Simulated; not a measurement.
**InSb wire along [110], 42 atoms a period, H-terminated: bands by functional and under strain**

What gap, if any, does the InSb wire along [110], 42 atoms a period, H-terminated have, and how does it change with the functional and under strain?

Method: DFT PBE, plane waves, PAW; relaxation of a wire's period; PAW set soft_1, in the first sound run; inputs show where later runs differ.

### Step 1. Starting point

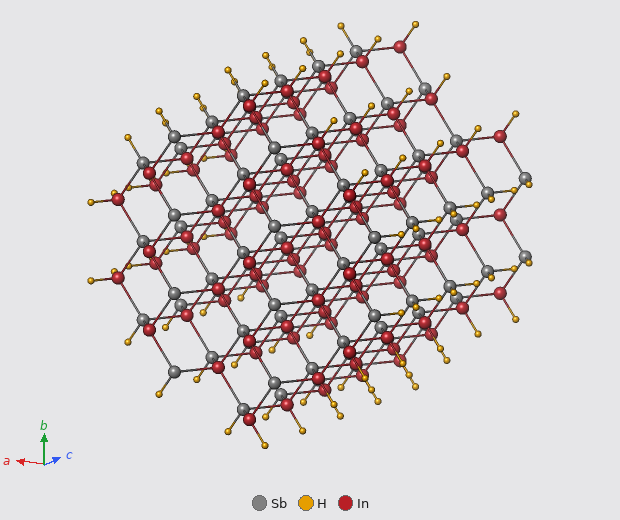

The cell as given, at a slant to the c axis (antimony grey, hydrogen orange, indium red). 1×1×4 cells are drawn. Some periodic images of atoms are drawn too.

The cell holds 62 atoms: 21 Sb, 20 H and 21 In. Cell: a = 27.071 Å, b = 28.459 Å, c = 4.688 Å, α = 90.0°, β = 90.0°, γ = 90.0°. Vacuum lies along a and b. The structure's axis is c.

### Step 2. Relaxation of atoms and period

Band widths follow the bond lengths, so the wire is relaxed first. The atoms and the third cell vector are free; the box across stays fixed as vacuum. A Fermi-Dirac smearing is set since the result may be a metal. The pressure printed is a third of the stress's trace over the whole box, vacuum included; only the stress along the axis is relaxed.

The input, input.yaml:

```yaml
crystal:
  lattice:
    - [27.071, 0.0, 0.0]
    - [0.0, 28.459, 0.0]
    - [0.0, 0.0, 4.6881179593]
  atoms:
    - { symbol: Sb, position: [0.162918362, 0.582369683, 0.0] }
    - { symbol: H, position: [0.18618372, 0.284202465, 0.0] }
    - { symbol: In, position: [0.224146244, 0.664735858, 0.0] }
    - { symbol: In, position: [0.224146244, 0.500003508, 0.0] }
    - { symbol: Sb, position: [0.407829891, 0.252904982, 0.0] }
    - { symbol: Sb, position: [0.407829891, 0.582369683, 0.0] }
    - { symbol: H, position: [0.431095249, 0.119470115, 0.0] }
    - { symbol: In, position: [0.469057773, 0.664735858, 0.0] }
    - { symbol: In, position: [0.469057773, 0.500003508, 0.0] }
    - { symbol: In, position: [0.469057773, 0.829468209, 0.0] }
    - { symbol: Sb, position: [0.65274142, 0.252904982, 0.0] }
    - { symbol: Sb, position: [0.65274142, 0.582369683, 0.0] }
    - { symbol: H, position: [0.690064126, 0.797310018, 0.0] }
    - { symbol: In, position: [0.713969302, 0.664735858, 0.0] }
    - { symbol: In, position: [0.713969302, 0.500003508, 0.0] }
    - { symbol: H, position: [0.87438759, 0.417637333, 0.189989901] }
    - { symbol: H, position: [0.87438759, 0.582369683, 0.189989901] }
    - { symbol: H, position: [0.125595656, 0.417637333, 0.30478521] }
    - { symbol: H, position: [0.125595656, 0.582369683, 0.30478521] }
    - { symbol: Sb, position: [0.285374126, 0.335271158, 0.5] }
    - { symbol: Sb, position: [0.285374126, 0.664735858, 0.5] }
    - { symbol: Sb, position: [0.285374126, 0.500003508, 0.5] }
    - { symbol: H, position: [0.308639485, 0.20183629, 0.5] }
    - { symbol: H, position: [0.308639485, 0.798170726, 0.5] }
    - { symbol: In, position: [0.346602008, 0.252904982, 0.5] }
    - { symbol: In, position: [0.346602008, 0.417637333, 0.5] }
    - { symbol: In, position: [0.346602008, 0.582369683, 0.5] }
    - { symbol: In, position: [0.346602008, 0.747102034, 0.5] }
    - { symbol: Sb, position: [0.530285655, 0.335271158, 0.5] }
    - { symbol: Sb, position: [0.530285655, 0.170538807, 0.5] }
    - { symbol: Sb, position: [0.530285655, 0.664735858, 0.5] }
    - { symbol: Sb, position: [0.530285655, 0.500003508, 0.5] }
    - { symbol: Sb, position: [0.530285655, 0.829468209, 0.5] }
    - { symbol: H, position: [0.567608361, 0.120330823, 0.5] }
    - { symbol: H, position: [0.567608361, 0.879676193, 0.5] }
    - { symbol: In, position: [0.591513537, 0.252904982, 0.5] }
    - { symbol: In, position: [0.591513537, 0.417637333, 0.5] }
    - { symbol: In, position: [0.591513537, 0.582369683, 0.5] }
    - { symbol: In, position: [0.591513537, 0.747102034, 0.5] }
    - { symbol: Sb, position: [0.775197184, 0.335271158, 0.5] }
    - { symbol: Sb, position: [0.775197184, 0.664735858, 0.5] }
    - { symbol: Sb, position: [0.775197184, 0.500003508, 0.5] }
    - { symbol: H, position: [0.81251989, 0.285063174, 0.5] }
    - { symbol: H, position: [0.81251989, 0.714943842, 0.5] }
    - { symbol: In, position: [0.836425066, 0.417637333, 0.5] }
    - { symbol: In, position: [0.836425066, 0.582369683, 0.5] }
    - { symbol: H, position: [0.125595656, 0.417637333, 0.69521479] }
    - { symbol: H, position: [0.125595656, 0.582369683, 0.69521479] }
    - { symbol: H, position: [0.87438759, 0.417637333, 0.810010099] }
    - { symbol: H, position: [0.87438759, 0.582369683, 0.810010099] }
    - { symbol: Sb, position: [0.162918362, 0.417637333, 0.0] }
    - { symbol: H, position: [0.18618372, 0.715804551, 0.0] }
    - { symbol: In, position: [0.224146244, 0.335271158, 0.0] }
    - { symbol: Sb, position: [0.407829891, 0.417637333, 0.0] }
    - { symbol: Sb, position: [0.407829891, 0.747102034, 0.0] }
    - { symbol: H, position: [0.431095249, 0.880536901, 0.0] }
    - { symbol: In, position: [0.469057773, 0.335271158, 0.0] }
    - { symbol: In, position: [0.469057773, 0.170538807, 0.0] }
    - { symbol: Sb, position: [0.65274142, 0.417637333, 0.0] }
    - { symbol: Sb, position: [0.65274142, 0.747102034, 0.0] }
    - { symbol: H, position: [0.690064126, 0.202696998, 0.0] }
    - { symbol: In, position: [0.713969302, 0.335271158, 0.0] }
kpoints:
  mp_grid: { grid: [1, 1, 18] }
scf:
  occupations: { method: fermi_dirac, width: 0.05 }
hamiltonian:
  xc: pbe
  pseudopotentials: { kind: paw, paw: { folder: soft_1 } }
relax:
  cell: { fix: [a, b, alpha, beta, gamma] }
  max_steps: 45
  f_tol: 0.03
```

Run with:

```
> dft run input.yaml --threads 16 --pin off --max-ram 61440MiB --backend cuda --events-out ev --progress --plain --runs-dir out --max-vram 78GiB
```

Numbers of over 12 decimals in the logs are rounded to 6 here.

The program printed:

```text
Engine: dft, aarch64-unknown-linux-gnu
Pseudopotentials: kind: paw
Pseudopotential: Sb, paw, valence charge 15, recommended cutoff 420 eV (normal), soft_1/Sb.paw
Pseudopotential: H, paw, valence charge 1, recommended cutoff 420 eV (normal), soft_1/H.paw
Pseudopotential: In, paw, valence charge 13, recommended cutoff 420 eV (normal), soft_1/In.paw
Functional definition: PBE
  parameter kappa = 0.804
  parameter beta = 0.066725
  exchange = pbe_x(kappa = kappa, mu = beta*pi^2/3)
  correlation = pbe_c(beta = beta)
[...]
Crystal: 62 atoms, lattice volume = 3611.790 Å³
Basis set: ecut = 420 eV, 70519 PW (Γ), exchange–correlation on 384×384×64 points (8 copies of the dense FFT grid, shifted against one another)
Bands: 366, of which v1, the nominal top of the filled ones, is band 304 counted from 1 (303 counted from 0)
Symmetry: 4 space group operations
Space group: Pmm2 (ITA 25), of the structure as read, at distance tolerance 1.5e-4 Å
k-points: 10 of 18
Non-local potential: Sb, projectors of the file, l = 0: 2, l = 1: 2, l = 2: 2, l = 3: 1
Non-local potential: H, projectors of the file, l = 0: 2, l = 1: 1
Non-local potential: In, projectors of the file, l = 0: 2, l = 1: 2, l = 2: 2, l = 3: 1
PAW form: soft (Blöchl's): semilocal exchange-correlation on the pseudo side does not see the compensation charge
PAW one-centre angular grid: Sb, 590 points (default); XC on 64 Gauss nodes
PAW one-centre angular grid: H, 110 points (default); XC on 64 Gauss nodes
PAW one-centre angular grid: In, 590 points (default); XC on 64 Gauss nodes
Initial density: superposition of atomic densities (neutral atoms: chi_scale 0, normalization atom)
Initial wavefunctions: pseudopotential atomic-orbital guess
[...]
Functional: x = pbe(κ = 0.804, μ = 0.219515), c = pbe(β = 0.066725)
SCF iter   1: F=—  HF=-254050.648813 eV  |F-HF|=—  |Δ(HF+E_count)|=         —  Δρ=2.48e-2  dr2=3.02e1  ethr=3.10e-3  ⟨swp⟩=6.2  Hψ=14827  notcnv=0  defer=202
preconditioner: auto → Resta (q_TF=auto, 2.027 Å⁻¹)  ε∞=2.0  [insulator: Δε(μ)=0.486 eV  Ē_g=12.422 eV  σ=0.050 eV  W_gap=0.98  n_scr=532 (ndim 8)  ℏωp=12.3 eV  f_vac=0.500  D(μ)=0.04/eV (n_scr^D=0)  ε∞_Penn≈2.0  vacuum switching on, ρ_ref=1.1e-2 e/Å³]
SCF iter   2: F=—  HF=-254044.507837 eV  |F-HF|=—  |Δ(HF+E_count)|=    6.14e0  Δρ=1.00e-2  dr2=1.51e1  ethr=3.10e-3  ⟨swp⟩=3.2  Hψ=5825  notcnv=0  defer=509
preconditioner: auto → LDOS  [metal: Δε(μ)=0.032 eV  Ē_g=12.619 eV  σ=0.050 eV  W_gap=0.15  n_scr=532 (ndim 8)  ℏωp=12.3 eV  f_vac=0.508  D(μ)=5.22/eV (n_scr^D=16)  β→1.0]
SCF iter   3: F=—  HF=-254043.669565 eV  |F-HF|=—  |Δ(HF+E_count)|=   8.38e-1  Δρ=4.15e-3  dr2=4.92e0  ethr=2.49e-3  ⟨swp⟩=3.0  Hψ=5102  notcnv=0  defer=394
[...]
SCF iter  13: F=-254042.993418 eV  HF=-254042.993418 eV  |F-HF|=7.90e-8  |Δ(HF+E_count)|=   3.03e-7  Δρ=9.43e-7  dr2=4.63e-8  ethr=1.64e-11  ⟨swp⟩=4.0  Hψ=11724  notcnv=0
SCF 1 converged in 13 iterations: F = -254042.993418 eV  dr2 = 4.63e-8
  greatest PAW one-centre occupation: 0.995 electrons in one spin orbital (limit 2), on the Sb atom at site 0 (counted from 0), in its partial waves of l = 2
relax step   1: F+E_penalty+E_count = -254042.99341816 eV  Δ(F+E_penalty+E_count) = +0.000e0 eV  max|allowed force component| = 9.764e-1 eV/Å  Δτ_max = 0.0000 Å  P = -0.117 GPa  Ω = 3611.790 Å³  fix = [a, b, alpha, beta, gamma]  reactions: a -0.182, b -0.205 GPa  (13 SCF iters, dr2 threshold 1.00e-7 eV, accepted)
[...]
Crystal: 62 atoms, lattice volume = 3629.489 Å³
Basis set: ecut = 420 eV, 70783 PW (Γ), exchange–correlation on 384×384×64 points (8 copies of the dense FFT grid, shifted against one another)
[...]
iter 1 solved again at ethr=1.27e-4 eV; its pass at ethr=3.10e-3 eV (dr2=7.75e-1 eV) is discarded
[...]
SCF iter   8: F=-254043.832801 eV  HF=-254043.832801 eV  |F-HF|=2.48e-7  |Δ(HF+E_count)|=   1.35e-5  Δρ=1.12e-5  dr2=5.49e-6  ethr=1.02e-9  ⟨swp⟩=5.0  Hψ=12065  notcnv=0
SCF 2 converged in 8 iterations: F = -254043.832801 eV  dr2 = 5.49e-6
  greatest PAW one-centre occupation: 0.995 electrons in one spin orbital (limit 2), on the Sb atom at site 50 (counted from 0), in its partial waves of l = 2
relax step   2: F+E_penalty+E_count = -254043.83280123 eV  Δ(F+E_penalty+E_count) = -8.394e-1 eV  max|allowed force component| = 4.872e-1 eV/Å  Δτ_max = 0.1945 Å  P = -0.021 GPa  Ω = 3629.489 Å³  energy of the carried Pulay correction = -1.627e-3 eV  fix = [a, b, alpha, beta, gamma]  reactions: a -0.094, b +0.066 GPa  (8 SCF iters, dr2 threshold 6.20e-6 eV, accepted)
[...]
relax step   3: F+E_penalty+E_count = -254044.13481415 eV  Δ(F+E_penalty+E_count) = -3.020e-1 eV  max|allowed force component| = 1.257e-1 eV/Å  Δτ_max = 0.1950 Å  P = +0.018 GPa  Ω = 3636.758 Å³  energy of the carried Pulay correction = -2.292e-3 eV  fix = [a, b, alpha, beta, gamma]  reactions: a -0.011, b +0.045 GPa  (9 SCF iters, dr2 threshold 6.20e-6 eV, accepted)
[...]
relax step   4: F+E_penalty+E_count = -254044.16487185 eV  Δ(F+E_penalty+E_count) = -3.006e-2 eV  max|allowed force component| = 5.084e-2 eV/Å  Δτ_max = 0.0728 Å  P = -0.014 GPa  Ω = 3641.627 Å³  energy of the carried Pulay correction = -2.738e-3 eV  fix = [a, b, alpha, beta, gamma]  reactions: a -0.027, b -0.008 GPa  (8 SCF iters, dr2 threshold 9.87e-7 eV, accepted)
[...]
relax step   5: F+E_penalty+E_count = -254044.17437908 eV  Δ(F+E_penalty+E_count) = -9.507e-3 eV  max|allowed force component| = 5.055e-2 eV/Å  Δτ_max = 0.1122 Å  P = +0.000 GPa  Ω = 3641.269 Å³  energy of the carried Pulay correction = -2.705e-3 eV  fix = [a, b, alpha, beta, gamma]  reactions: a -0.003, b +0.002 GPa  (10 SCF iters, dr2 threshold 1.62e-7 eV, accepted)
[...]
relax step   6: F+E_penalty+E_count = -254044.17756801 eV  Δ(F+E_penalty+E_count) = -3.189e-3 eV  max|allowed force component| = 3.381e-2 eV/Å  Δτ_max = 0.0336 Å  P = +0.001 GPa  Ω = 3641.261 Å³  energy of the carried Pulay correction = -2.704e-3 eV  fix = [a, b, alpha, beta, gamma]  reactions: a -0.005, b +0.005 GPa  (9 SCF iters, dr2 threshold 1.60e-7 eV, accepted)
[...]
relax step   7: F+E_penalty+E_count = -254044.17818385 eV  Δ(F+E_penalty+E_count) = -6.158e-4 eV  max|allowed force component| = 6.188e-3 eV/Å  Δτ_max = 0.0079 Å  P = -0.000 GPa  Ω = 3641.456 Å³  energy of the carried Pulay correction = -2.722e-3 eV  fix = [a, b, alpha, beta, gamma]  reactions: a -0.005, b +0.003 GPa  (8 SCF iters, dr2 threshold 7.14e-8 eV, accepted)
[...]
relax step   8: F+E_penalty+E_count = -254044.18096082 eV  Δ(F+E_penalty+E_count) = -2.777e-3 eV  max|allowed force component| = 6.187e-3 eV/Å  Δτ_max = 0.0000 Å  P = +0.000 GPa  Ω = 3641.456 Å³  fix = [a, b, alpha, beta, gamma]  reactions: a -0.004, b +0.003 GPa  stress off target by 1.81e-3 GPa on what of the cell is left free  SCF on the basis re-selected at this cell (its energy is not comparable with the rows above)  (7 SCF iters)
[...]
- { symbol: H, position: [0.182171, 0.279445, 0] }
    - { symbol: In, position: [0.227594, 0.677256, 0] }
    - { symbol: In, position: [0.230421, 0.500003508, 0] }
    - { symbol: Sb, position: [0.406519, 0.251733, 0] }
    - { symbol: Sb, position: [0.407880, 0.583485, 0] }
    - { symbol: H, position: [0.430075, 0.114808, 0] }
    - { symbol: In, position: [0.468201, 0.667041, 0] }
    - { symbol: In, position: [0.468457, 0.500003508, 0] }
    - { symbol: In, position: [0.463351, 0.832852, 0] }
    - { symbol: Sb, position: [0.648198, 0.259690, 0] }
    - { symbol: Sb, position: [0.652770, 0.579721, 0] }
    - { symbol: H, position: [0.683232, 0.790649, 0] }
    - { symbol: In, position: [0.714757, 0.660988, 0] }
    - { symbol: In, position: [0.719915, 0.500003508, 0] }
    - { symbol: H, position: [0.874881, 0.417345, 0.167850] }
    - { symbol: H, position: [0.874881, 0.582662, 0.167850] }
    - { symbol: H, position: [0.132173, 0.419806, 0.267769] }
    - { symbol: H, position: [0.132173, 0.580201, 0.267769] }
    - { symbol: Sb, position: [0.286520, 0.332170, 0.5] }
    - { symbol: Sb, position: [0.286520, 0.667837, 0.5] }
    - { symbol: Sb, position: [0.289725, 0.500003508, 0.5] }
    - { symbol: H, position: [0.307181, 0.198737, 0.5] }
    - { symbol: H, position: [0.307181, 0.801270, 0.5] }
    - { symbol: In, position: [0.346114, 0.247668, 0.5] }
    - { symbol: In, position: [0.347604, 0.414424, 0.5] }
    - { symbol: In, position: [0.347604, 0.585583, 0.5] }
    - { symbol: In, position: [0.346114, 0.752339, 0.5] }
    - { symbol: Sb, position: [0.529021, 0.336991, 0.5] }
    - { symbol: Sb, position: [0.523589, 0.175206, 0.5] }
    - { symbol: Sb, position: [0.529021, 0.663016, 0.5] }
    - { symbol: Sb, position: [0.529090, 0.500003508, 0.5] }
    - { symbol: Sb, position: [0.523589, 0.824801, 0.5] }
    - { symbol: H, position: [0.562759, 0.127732, 0.5] }
    - { symbol: H, position: [0.562759, 0.872275, 0.5] }
    - { symbol: In, position: [0.588113, 0.254103, 0.5] }
    - { symbol: In, position: [0.592263, 0.418642, 0.5] }
    - { symbol: In, position: [0.592263, 0.581365, 0.5] }
    - { symbol: In, position: [0.588113, 0.745904, 0.5] }
    - { symbol: Sb, position: [0.774097, 0.344413, 0.5] }
    - { symbol: Sb, position: [0.774097, 0.655594, 0.5] }
    - { symbol: Sb, position: [0.779508, 0.500003508, 0.5] }
    - { symbol: H, position: [0.802388, 0.290267, 0.5] }
    - { symbol: H, position: [0.802388, 0.709740, 0.5] }
    - { symbol: In, position: [0.847633, 0.421362, 0.5] }
    - { symbol: In, position: [0.847633, 0.578645, 0.5] }
    - { symbol: H, position: [0.132173, 0.419806, 0.732231] }
    - { symbol: H, position: [0.132173, 0.580201, 0.732231] }
    - { symbol: H, position: [0.874881, 0.417345, 0.832150] }
    - { symbol: H, position: [0.874881, 0.582662, 0.832150] }
    - { symbol: Sb, position: [0.174487, 0.414083, 0] }
    - { symbol: H, position: [0.182171, 0.720562, 0] }
    - { symbol: In, position: [0.227594, 0.322751, 0] }
    - { symbol: Sb, position: [0.407880, 0.416522, 0] }
    - { symbol: Sb, position: [0.406519, 0.748274, 0] }
    - { symbol: H, position: [0.430075, 0.885199, 0] }
    - { symbol: In, position: [0.468201, 0.332966, 0] }
    - { symbol: In, position: [0.463351, 0.167155, 0] }
    - { symbol: Sb, position: [0.652770, 0.420286, 0] }
    - { symbol: Sb, position: [0.648198, 0.740317, 0] }
    - { symbol: H, position: [0.683232, 0.209358, 0] }
    - { symbol: In, position: [0.714757, 0.339019, 0] }
```

It took 33 s on 1 × NVIDIA GB200 with 16 threads of Arm Neoverse V2, shared host; peak memory 2.2 GiB.

The steps of the relaxation:

```tsv
step	energy less that of the first step (eV)	largest force component (eV/Å)	pressure (GPa)	volume (Å³)
1	0.0000	0.9764	-0.12	3611.79
2	-0.8394	0.4872	-0.02	3629.49
3	-1.1414	0.1257	0.02	3636.76
4	-1.1715	0.0508	-0.01	3641.63
5	-1.1810	0.0506	0.00	3641.27
6	-1.1842	0.0338	0.00	3641.26
7	-1.1848	0.0062	0.00	3641.46
8	-1.1875	0.0062	0.00	3641.46
```

The run keeps the 4 symmetry operations that it works with, so distortions that break them were not tested.

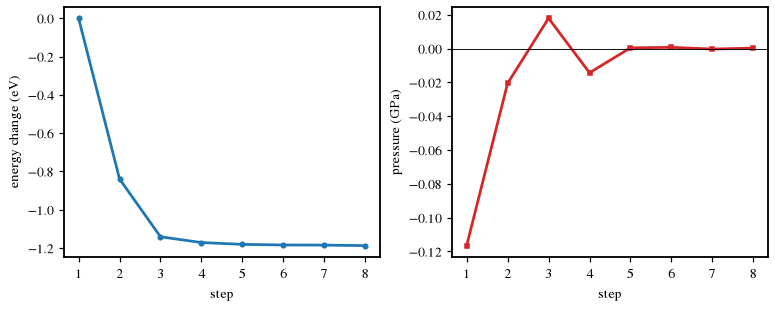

Energy and pressure along the relaxation.

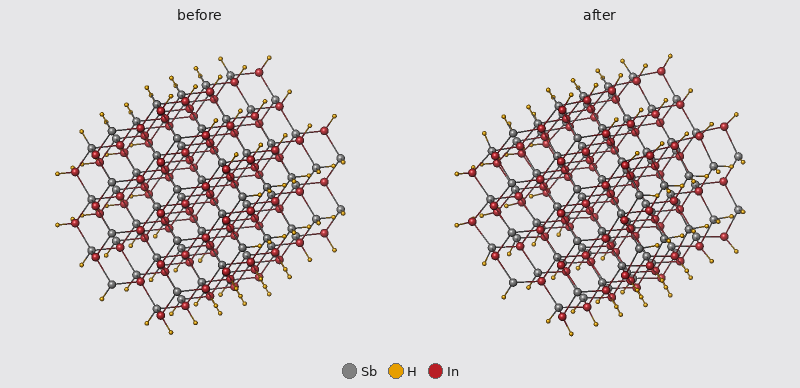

Before and after, at one scale.

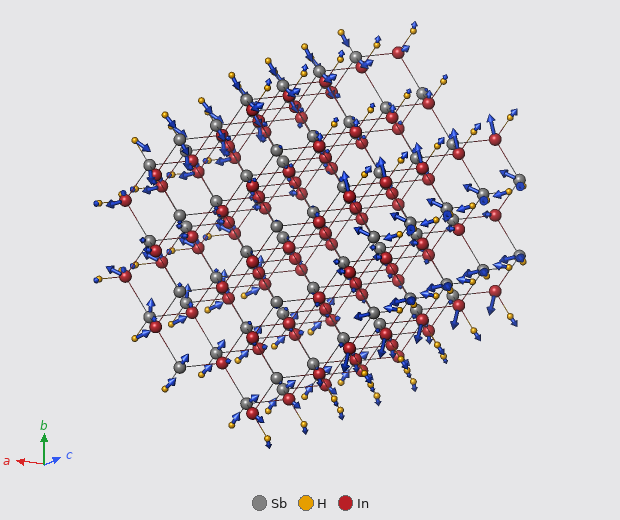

Displacements in the relaxation, exaggerated, measured against the changing cell; the longest in the cell stands for 0.37 Å. 1×1×4 cells are drawn. Some periodic images of atoms are drawn too.

```tsv
cell as run	before	after	change
c (Å)	4.688	4.727	+0.8 %
```

The atoms that moved most (Å, along periodic axes as changes of fractional coordinates times the final cell, across vacuum about the mean position):

```tsv
atom	dx	dy	dz	length
In53	0.093	-0.356	0.000	0.368
In3	0.093	0.356	0.000	0.368
Sb1	0.313	0.101	0.000	0.329
Sb51	0.313	-0.101	0.000	0.329
In46	0.303	-0.106	0.000	0.321
In45	0.303	0.106	0.000	0.321
H44	-0.274	-0.148	0.000	0.312
H43	-0.274	0.148	0.000	0.312
```

Numbers from this step:

- energy at zero smearing: -254044.1801 eV
- cell length along the wire: 4.727 Å

The cell's length comes to 4.727 Å with spin left out.

(Continued in part 2 of 3.)

[Logs are printed without paths, hosts, clocks, repeated set-up lines and the standing remarks that a program may print on its own settings, such as how far it seeks lower states.]

[Hosts, paths, dates, database ids (printed as entryN), source tags and the programs' standing remarks are cut or masked in the printed files.]
